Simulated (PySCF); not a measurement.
# C₄H₄F₂Si: core binding energies at several levels of theory

How much do the core binding energies of C₄H₄F₂Si (`FC1=C[SiH2]C=C1F`) depend on the level of theory, and what does each level cost?

Computed with PySCF 2.14.0, with density-fitted response routines of our own, on a single molecule in the gas phase. Atoms are numbered from 0 throughout.

### 1 The starting structure

11 atoms, charge 0, multiplicity 1; geometry from: GFN2-xTB. The atoms were then displaced at random by about 0.01 Å, so the start is not that level's minimum.

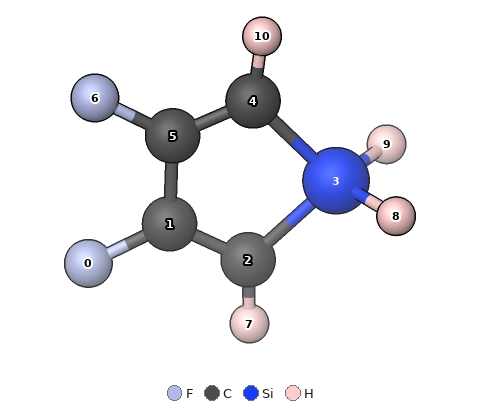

As it starts; fluorine light blue, carbon dark grey, silicon blue, hydrogen pink, atoms numbered.

### 2 Relaxing the molecule at PBE0-D3(BJ)/def2-SVP

Job settings and geometry (Å):

```
{"job": {"xc": "PBE0", "basis": "def2-SVP", "d3": "d3bj", "grid": 1, "shake": 0.01, "kind": "geom"}, "charge": 0, "multiplicity": 1}
F      2.533740    -0.806120     0.036100
C      1.208590    -0.448940     0.033340
C      0.200660    -1.269940     0.363200
Si    -1.366950    -0.318080     0.207820
C     -0.458590     1.207840    -0.349420
C      0.839630     0.920760    -0.356150
F      1.827140     1.769980    -0.698570
H      0.418530    -2.278200     0.666470
H     -2.262100    -0.851030    -0.821320
H     -2.077060    -0.139110     1.503950
H     -0.825480     2.187000    -0.601070
```

Launch:

```bash
OMP_NUM_THREADS=1 python probes_run.py task.json out
```

The driver reads the jobs from task.json and runs them one after another.

What it wrote:

```text
step   0  E = -643.11625956  max force = 0.036494
step   1  E = -643.11908876  max force = 0.011988
step   2  E = -643.12051511  max force = 0.005854
step   3  E = -643.12089699  max force = 0.004348
step   4  E = -643.12111985  max force = 0.000749
step   5  E = -643.12116224  max force = 0.000771
step   6  E = -643.12119463  max force = 0.000931
step   7  E = -643.12120229  max force = 0.000466
step   8  E = -643.12120664  max force = 0.000395
optimisation converged
```

Run time: 55 s. Hardware: 1 thread of Arm Neoverse V1, shared host; peak memory 0.51 GiB.

Relaxation path:

| step | energy from step 0 (eV) | largest force component (eV/Å) |
| --- | --- | --- |
| 0 | 0.0000 | 1.8766 |
| 1 | -0.0770 | 0.6164 |
| 2 | -0.1158 | 0.3010 |
| 3 | -0.1262 | 0.2236 |
| 4 | -0.1323 | 0.0385 |
| 5 | -0.1334 | 0.0396 |
| 6 | -0.1343 | 0.0479 |
| 7 | -0.1345 | 0.0240 |
| 8 | -0.1346 | 0.0203 |

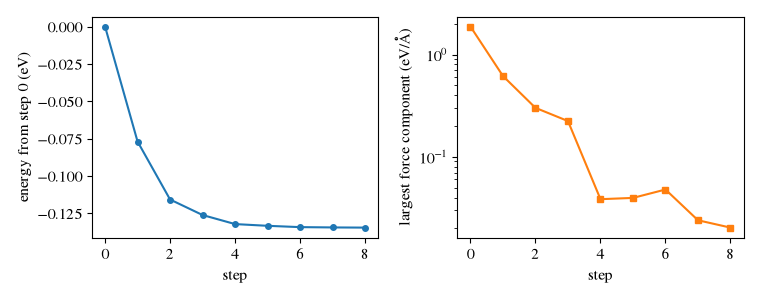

Energy and largest force along the relaxation.

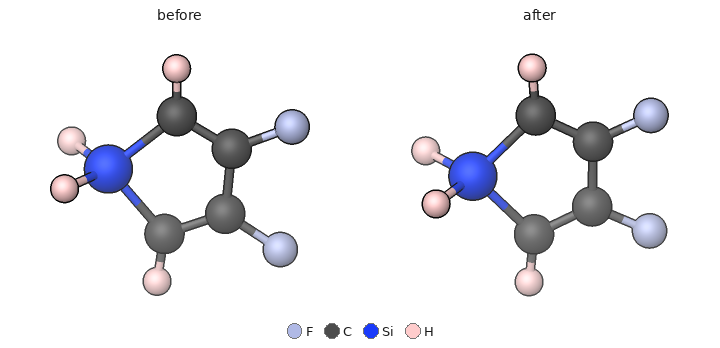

Before and after, at one scale.

Close pairs (by a distance rule), those that changed most:

| bond | before (Å) | after (Å) | change (Å) |
| --- | --- | --- | --- |
| F0–C1 | 1.372 | 1.322 | -0.051 |
| C2–Si3 | 1.841 | 1.871 | +0.031 |
| Si3–H8 | 1.464 | 1.492 | +0.028 |
| C5–F6 | 1.347 | 1.321 | -0.025 |
| C1–C5 | 1.471 | 1.486 | +0.015 |
| C2–H7 | 1.075 | 1.090 | +0.015 |
| C4–H10 | 1.075 | 1.090 | +0.015 |
| C4–C5 | 1.330 | 1.340 | +0.011 |

The end geometry stands in the next job.

| at the end point | value |
| --- | --- |
| point group (found at 0.08 Å tolerance) | C2v |
| rotational constants (GHz, main isotopes) | 3.620, 1.990, 1.304 |
| dipole moment (D) | 1.64 |

### 3 X-ray photoelectron lines: SCAN, X2C

Job settings and geometry (Å):

```
{"job": {"kind": "xps"}, "charge": 0, "multiplicity": 1}
F      2.509170    -0.643307    -0.351505
C      1.222693    -0.417944    -0.148073
C      0.322663    -1.300554     0.307905
Si    -1.294744    -0.363486     0.395617
C     -0.552738     1.222984    -0.261659
C      0.745160     0.954291    -0.460852
F      1.655794     1.797206    -0.914844
H      0.588777    -2.325240     0.568007
H     -2.370346    -0.927233    -0.471266
H     -1.810626    -0.231026     1.790189
H     -0.982902     2.203144    -0.467946
```

With the program's defaults for keys left out, this is: delta-SCF UKS SCAN, pcX-2 on the ionised atom, pcseg-1 elsewhere, spin-free X2C.

What it wrote:

```text
ground state, core basis on atom 0 (F), 153 functions
  cycle   1  E = -644.49747113  |g| = 7.38e-01
  cycle   2  E = -644.28930427  |g| = 1.22e+00
  cycle   3  E = -644.58708334  |g| = 2.14e-01
  cycle   4  E = -644.59929442  |g| = 7.27e-02
  cycle   5  E = -644.60040687  |g| = 3.48e-02
  cycle   6  E = -644.60065225  |g| = 5.99e-03
  cycle   7  E = -644.60066360  |g| = 1.98e-03
  cycle   8  E = -644.60066285  |g| = 1.92e-03
  cycle   9  E = -644.60066285  |g| = 2.39e-04
  E(ground) = -644.63565748 Eh
hole in F 1s of atom 0
  cycle   1  E = -618.21022798  |g| = 2.58e+00
  cycle   2  E = -617.15238886  |g| = 2.52e+00
  cycle   3  E = -618.51679608  |g| = 1.00e+00
  cycle   4  E = -618.89941673  |g| = 6.35e-01
  cycle   5  E = -619.09285787  |g| = 1.91e-01
  cycle   6  E = -619.11000160  |g| = 6.70e-02
  cycle   7  E = -619.11203767  |g| = 1.68e-02
  cycle   8  E = -619.11210571  |g| = 1.02e-02
  cycle   9  E = -619.11215180  |g| = 4.04e-03
  cycle  10  E = -619.11216455  |g| = 2.28e-03
[... 30 cycles left out ...]
  cycle  41  E = -619.11204752  |g| = 1.02e-03
  cycle  42  E = -619.11205657  |g| = 7.97e-04
  cycle  43  E = -619.11205882  |g| = 7.57e-04
  cycle  44  E = -619.11205858  |g| = 8.05e-04
  cycle  45  E = -619.11208632  |g| = 1.59e-03
  cycle  46  E = -619.11205991  |g| = 8.22e-04
  cycle  47  E = -619.11205546  |g| = 9.43e-04
  cycle  48  E = -619.11204964  |g| = 1.18e-03
  cycle  49  E = -619.11205695  |g| = 8.92e-04
  cycle  50  E = -619.11206178  |g| = 8.64e-04
hole again with damping 0.5
  cycle   1  E = -618.21022798  |g| = 2.58e+00
  cycle   2  E = -617.15238886  |g| = 2.52e+00
  cycle   3  E = -618.54039207  |g| = 9.82e-01
  cycle   4  E = -618.90217503  |g| = 6.18e-01
  cycle   5  E = -618.99118422  |g| = 4.60e-01
  cycle   6  E = -618.28055876  |g| = 1.25e+00
  cycle   7  E = -619.11026380  |g| = 6.01e-02
  cycle   8  E = -619.11153160  |g| = 3.40e-02
  cycle   9  E = -619.11205484  |g| = 1.42e-02
  cycle  10  E = -619.11213224  |g| = 6.58e-03
[... 60 cycles left out ...]
  cycle  71  E = -619.11206001  |g| = 1.10e-03
  cycle  72  E = -619.11205930  |g| = 1.05e-03
  cycle  73  E = -619.11205865  |g| = 1.04e-03
  cycle  74  E = -619.11205722  |g| = 1.04e-03
  cycle  75  E = -619.11205883  |g| = 1.01e-03
  cycle  76  E = -619.11206041  |g| = 7.83e-04
  cycle  77  E = -619.11206543  |g| = 8.15e-04
  cycle  78  E = -619.11206654  |g| = 8.40e-04
  cycle  79  E = -619.11206750  |g| = 8.43e-04
  cycle  80  E = -619.11205069  |g| = 1.07e-03
hole again, all orbitals by overlap
  cycle   1  E = -618.21022798  |g| = 2.58e+00
  cycle   2  E = -617.48946791  |g| = 2.43e+00
  cycle   3  E = -618.64594241  |g| = 8.71e-01
  cycle   4  E = -618.89307856  |g| = 6.32e-01
  cycle   5  E = -618.98441118  |g| = 4.72e-01
  cycle   6  E = -618.22169443  |g| = 1.29e+00
  cycle   7  E = -619.10928001  |g| = 7.33e-02
  cycle   8  E = -619.11092332  |g| = 4.41e-02
  cycle   9  E = -619.11190605  |g| = 1.99e-02
  cycle  10  E = -619.11212236  |g| = 6.83e-03
[... 60 cycles left out ...]
  cycle  71  E = -619.11206412  |g| = 9.22e-04
  cycle  72  E = -619.11207850  |g| = 1.32e-03
  cycle  73  E = -619.11207827  |g| = 1.27e-03
  cycle  74  E = -619.11207050  |g| = 1.00e-03
  cycle  75  E = -619.11206492  |g| = 8.47e-04
  cycle  76  E = -619.11206426  |g| = 8.28e-04
  cycle  77  E = -619.11206092  |g| = 8.02e-04
  cycle  78  E = -619.11201834  |g| = 2.33e-03
  cycle  79  E = -619.11204748  |g| = 1.21e-03
  cycle  80  E = -619.11203649  |g| = 1.60e-03
  E(ion) = -619.15271157 Eh   <S^2> = 0.7696   hole on atom = 1.000   binding energy = 693.426 eV
ground state, core basis on atom 1 (C), 153 functions
  cycle   1  E = -644.56164759  |g| = 1.09e-01
  cycle   2  E = -644.55788384  |g| = 1.74e-01
  cycle   3  E = -644.56281593  |g| = 2.67e-02
  cycle   4  E = -644.56280231  |g| = 2.55e-02
  cycle   5  E = -644.56299667  |g| = 2.47e-03
  cycle   6  E = -644.56299764  |g| = 7.63e-04
  cycle   7  E = -644.56299794  |g| = 1.89e-04
  E(ground) = -644.59599786 Eh
hole in C 1s of atom 1
  cycle   1  E = -633.20137091  |g| = 1.51e+00
  cycle   2  E = -630.37595871  |g| = 2.74e+00
  cycle   3  E = -633.52854480  |g| = 7.10e-01
  cycle   4  E = -633.65545447  |g| = 5.49e-01
  cycle   5  E = -633.76755171  |g| = 1.56e-01
  cycle   6  E = -633.77456694  |g| = 9.25e-02
  cycle   7  E = -633.77843428  |g| = 1.73e-02
  cycle   8  E = -633.77879186  |g| = 8.50e-03
  cycle   9  E = -633.77896965  |g| = 1.07e-02
  cycle  10  E = -633.77914553  |g| = 5.79e-03
  cycle  11  E = -633.77933291  |g| = 4.33e-03
  cycle  12  E = -633.77938491  |g| = 2.74e-03
  cycle  13  E = -633.77940104  |g| = 2.09e-03
  cycle  14  E = -633.77940941  |g| = 5.54e-04
  cycle  15  E = -633.77941037  |g| = 2.88e-04
  E(ion) = -633.81218002 Eh   <S^2> = 0.9233   hole on atom = 1.000   binding energy = 293.443 eV
ground state, core basis on atom 2 (C), 153 functions
  cycle   1  E = -644.55720526  |g| = 5.85e-02
  cycle   2  E = -644.55693739  |g| = 3.69e-02
  cycle   3  E = -644.55663712  |g| = 4.91e-02
  cycle   4  E = -644.55729307  |g| = 5.38e-03
  cycle   5  E = -644.55730084  |g| = 1.48e-03
  cycle   6  E = -644.55730128  |g| = 3.65e-04
  E(ground) = -644.59068373 Eh
hole in C 1s of atom 2
  cycle   1  E = -633.30330378  |g| = 1.52e+00
  cycle   2  E = -632.11074369  |g| = 2.06e+00
  cycle   3  E = -633.72784873  |g| = 5.60e-01
  cycle   4  E = -633.78363510  |g| = 4.32e-01
  cycle   5  E = -633.88082430  |g| = 1.65e-01
  cycle   6  E = -633.89360507  |g| = 6.12e-02
  cycle   7  E = -633.89499776  |g| = 1.95e-02
  cycle   8  E = -633.89518044  |g| = 9.48e-03
  cycle   9  E = -633.89526990  |g| = 4.15e-03
  cycle  10  E = -633.89533662  |g| = 2.93e-03
  cycle  11  E = -633.89538628  |g| = 1.77e-03
  cycle  12  E = -633.89540112  |g| = 1.11e-03
  cycle  13  E = -633.89540462  |g| = 6.56e-04
  cycle  14  E = -633.89540461  |g| = 2.80e-04
  E(ion) = -633.92857032 Eh   <S^2> = 0.8060   hole on atom = 1.000   binding energy = 290.131 eV
ground state, core basis on atom 3 (Si), 164 functions
  cycle   1  E = -644.65022234  |g| = 2.87e-01
  cycle   2  E = -644.64993193  |g| = 5.24e-02
  cycle   3  E = -644.64810351  |g| = 9.31e-02
  cycle   4  E = -644.65037855  |g| = 1.85e-02
  cycle   5  E = -644.65045591  |g| = 2.13e-03
  cycle   6  E = -644.65045852  |g| = 6.08e-04
  cycle   7  E = -644.65045650  |g| = 2.30e-04
  E(ground) = -644.64173702 Eh
hole in Si 1s of atom 3
  cycle   1  E = -575.70934635  |g| = 4.35e+00
  cycle   2  E = -575.64315704  |g| = 2.21e+00
  cycle   3  E = -575.98081673  |g| = 1.17e+00
  cycle   4  E = -576.59243742  |g| = 5.82e-01
  cycle   5  E = -576.74186003  |g| = 2.19e-01
  cycle   6  E = -576.76645794  |g| = 4.42e-02
  cycle   7  E = -576.76736226  |g| = 1.80e-02
  cycle   8  E = -576.76754195  |g| = 4.76e-03
  cycle   9  E = -576.76754774  |g| = 3.73e-03
  cycle  10  E = -576.76755116  |g| = 4.05e-04
  E(ion) = -576.76764436 Eh   <S^2> = 0.7523   hole on atom = 1.000   binding energy = 1846.948 eV
hole in Si 2p of atom 3
  cycle   1  E = -640.36885346  |g| = 1.24e+00
  cycle   2  E = -640.07472413  |g| = 1.23e+00
  cycle   3  E = -640.52209514  |g| = 5.59e-01
  cycle   4  E = -640.67340958  |g| = 1.98e-01
  cycle   5  E = -640.69029016  |g| = 7.47e-02
  cycle   6  E = -640.69310013  |g| = 2.38e-02
  cycle   7  E = -640.69334103  |g| = 7.29e-03
  cycle   8  E = -640.69335374  |g| = 3.86e-03
  cycle   9  E = -640.69336126  |g| = 4.07e-04
  E(ion) = -640.69634971 Eh   <S^2> = 0.7521   hole on atom = 1.003   binding energy = 107.359 eV
  2p3/2 = 107.165 eV   2p1/2 = 107.789 eV
```

Wall time 95 s (1 thread of Arm Neoverse V1, shared host); peak memory 0.55 GiB.

Diagnosis: The run did not converge. Numbers from the part that failed are no properties of the molecule.

### 4 Core holes by ΔSCF: B3LYP, X2C

Same as in step 3 but for these lines:

```diff
@@ -1,2 +1,2 @@
-{"job": {"kind": "xps"}, "charge": 0, "multiplicity": 1}
+{"job": {"kind": "xps", "xc": "B3LYP"}, "charge": 0, "multiplicity": 1}
 F      2.509170    -0.643307    -0.351505
```

With the program's defaults for keys left out, this is: delta-SCF UKS B3LYP, pcX-2 on the ionised atom, pcseg-1 elsewhere, spin-free X2C.

What it wrote:

```text
ground state, core basis on atom 0 (F), 153 functions
  cycle   1  E = -644.65192132  |g| = 7.15e-01
  cycle   2  E = -644.49378051  |g| = 1.14e+00
  cycle   3  E = -644.74324305  |g| = 1.34e-01
  cycle   4  E = -644.74771489  |g| = 5.73e-02
  cycle   5  E = -644.74842251  |g| = 1.86e-02
  cycle   6  E = -644.74848542  |g| = 4.63e-03
  cycle   7  E = -644.74849243  |g| = 2.82e-04
  E(ground) = -644.74914024 Eh
hole in F 1s of atom 0
  cycle   1  E = -618.36966381  |g| = 2.60e+00
  cycle   2  E = -618.00096477  |g| = 2.31e+00
  cycle   3  E = -619.02437497  |g| = 6.97e-01
  cycle   4  E = -619.12246361  |g| = 5.51e-01
  cycle   5  E = -619.27690070  |g| = 4.88e-02
  cycle   6  E = -619.27739155  |g| = 3.64e-02
  cycle   7  E = -619.27799635  |g| = 8.43e-03
  cycle   8  E = -619.27803276  |g| = 2.99e-03
  cycle   9  E = -619.27803707  |g| = 9.74e-04
  cycle  10  E = -619.27803769  |g| = 3.56e-04
  E(ion) = -619.27853607 Eh   <S^2> = 0.7549   hole on atom = 1.000   binding energy = 693.090 eV
ground state, core basis on atom 1 (C), 153 functions
  cycle   1  E = -644.70391614  |g| = 8.40e-02
  cycle   2  E = -644.70244251  |g| = 1.20e-01
  cycle   3  E = -644.70477116  |g| = 1.11e-02
  cycle   4  E = -644.70477643  |g| = 8.73e-03
  cycle   5  E = -644.70479743  |g| = 8.80e-04
  cycle   6  E = -644.70479554  |g| = 1.41e-04
  E(ground) = -644.70517071 Eh
hole in C 1s of atom 1
  cycle   1  E = -633.34935797  |g| = 1.52e+00
  cycle   2  E = -631.98084374  |g| = 2.27e+00
  cycle   3  E = -633.83063945  |g| = 4.08e-01
  cycle   4  E = -633.86422128  |g| = 3.20e-01
  cycle   5  E = -633.91389492  |g| = 8.82e-02
  cycle   6  E = -633.91716925  |g| = 2.80e-02
  cycle   7  E = -633.91754832  |g| = 6.97e-03
  cycle   8  E = -633.91761334  |g| = 4.09e-03
  cycle   9  E = -633.91764204  |g| = 2.72e-03
  cycle  10  E = -633.91767396  |g| = 1.83e-03
  cycle  11  E = -633.91768580  |g| = 6.53e-04
  cycle  12  E = -633.91768776  |g| = 4.30e-04
  E(ion) = -633.91801961 Eh   <S^2> = 0.7878   hole on atom = 1.000   binding energy = 293.533 eV
ground state, core basis on atom 2 (C), 153 functions
  cycle   1  E = -644.69936269  |g| = 4.82e-02
  cycle   2  E = -644.69897516  |g| = 4.78e-02
  cycle   3  E = -644.69939039  |g| = 2.31e-02
  cycle   4  E = -644.69952377  |g| = 5.88e-03
  cycle   5  E = -644.69952879  |g| = 5.18e-04
  cycle   6  E = -644.69953037  |g| = 1.72e-04
  E(ground) = -644.70005817 Eh
hole in C 1s of atom 2
  cycle   1  E = -633.45080428  |g| = 1.52e+00
  cycle   2  E = -632.54310704  |g| = 1.96e+00
  cycle   3  E = -633.94152535  |g| = 4.30e-01
  cycle   4  E = -633.98307812  |g| = 3.13e-01
  cycle   5  E = -634.03057497  |g| = 8.91e-02
  cycle   6  E = -634.03405957  |g| = 2.61e-02
  cycle   7  E = -634.03435742  |g| = 7.68e-03
  cycle   8  E = -634.03438545  |g| = 3.53e-03
  cycle   9  E = -634.03439583  |g| = 1.07e-03
  cycle  10  E = -634.03440055  |g| = 8.27e-04
  cycle  11  E = -634.03440168  |g| = 3.05e-04
  E(ion) = -634.03480253 Eh   <S^2> = 0.7686   hole on atom = 1.000   binding energy = 290.216 eV
ground state, core basis on atom 3 (Si), 164 functions
  cycle   1  E = -644.76543932  |g| = 1.65e-01
  cycle   2  E = -644.76544991  |g| = 4.28e-02
  cycle   3  E = -644.76531322  |g| = 4.01e-02
  cycle   4  E = -644.76565790  |g| = 1.55e-02
  cycle   5  E = -644.76571649  |g| = 1.45e-03
  cycle   6  E = -644.76571677  |g| = 2.26e-04
  E(ground) = -644.76624670 Eh
hole in Si 1s of atom 3
  cycle   1  E = -575.86352356  |g| = 4.39e+00
  cycle   2  E = -576.09503689  |g| = 2.06e+00
  cycle   3  E = -576.59170191  |g| = 7.99e-01
  cycle   4  E = -576.84403960  |g| = 4.35e-01
  cycle   5  E = -576.93167388  |g| = 1.35e-01
  cycle   6  E = -576.94044623  |g| = 2.12e-02
  cycle   7  E = -576.94065584  |g| = 7.87e-03
  cycle   8  E = -576.94069007  |g| = 7.55e-04
  cycle   9  E = -576.94069094  |g| = 5.30e-04
  cycle  10  E = -576.94069067  |g| = 1.62e-04
  E(ion) = -576.94118453 Eh   <S^2> = 0.7518   hole on atom = 1.000   binding energy = 1845.614 eV
hole in Si 2p of atom 3
  cycle   1  E = -640.49211239  |g| = 1.23e+00
  cycle   2  E = -640.40292551  |g| = 1.07e+00
  cycle   3  E = -640.75392673  |g| = 3.54e-01
  cycle   4  E = -640.81124226  |g| = 1.38e-01
  cycle   5  E = -640.81952526  |g| = 4.50e-02
  cycle   6  E = -640.82052423  |g| = 1.06e-02
  cycle   7  E = -640.82057464  |g| = 2.00e-03
  cycle   8  E = -640.82057572  |g| = 1.18e-03
  cycle   9  E = -640.82057748  |g| = 2.18e-04
  E(ion) = -640.82109780 Eh   <S^2> = 0.7524   hole on atom = 1.002   binding energy = 107.353 eV
  2p3/2 = 107.135 eV   2p1/2 = 107.754 eV
```

It took 44 s on 1 thread of Arm Neoverse V1, shared host; peak memory 0.61 GiB.

The holes in one table. −ε is the ground-state orbital energy:

| hole | stands for | environment | ΔSCF (eV; 2p as the shell's mean) | −ε (eV) | ⟨S²⟩ |
| --- | --- | --- | --- | --- | --- |
| F1s on F0 | F0, F6 | vinylic fluorine | 693.09 | 673.1 | 0.755 |
| C1s on C1 | C1, C5 | fully substituted alkene carbon bonded to F | 293.53 | 280.1 | 0.788 |
| C1s on C2 | C2, C4 | alkene CH | 290.22 | 277.2 | 0.769 |
| Si1s on Si3 | Si3 | silicon bonded to 2 C, 2 H, in a 5-membered ring | 1845.61 | 1803.3 | 0.752 |
| Si2p on Si3 | Si3 | silicon bonded to 2 C, 2 H, in a 5-membered ring | 107.34 | 99.2 | 0.752 |

Each hole run stands for the others of its class of like atoms.

With the spin-orbit splitting: Si3 2p3/2 107.14, 2p1/2 107.75 eV. The table gives each 2p level as the mean over the whole 2p shell (two parts 2p3/2, one part 2p1/2), which differs a little from the single hole in the log.

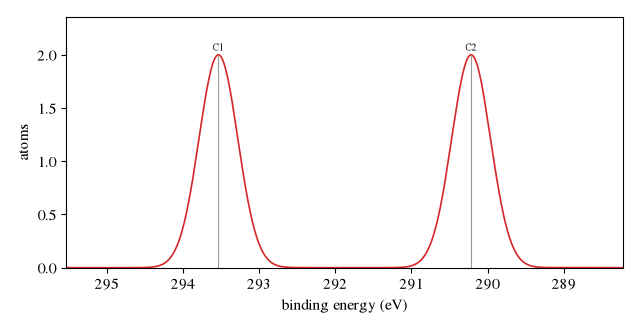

The C1s photoelectron lines, weighted by the number of atoms. Lines are broadened to a width of 0.60 eV (Gaussian).

(Continued in part 2 of 4.)
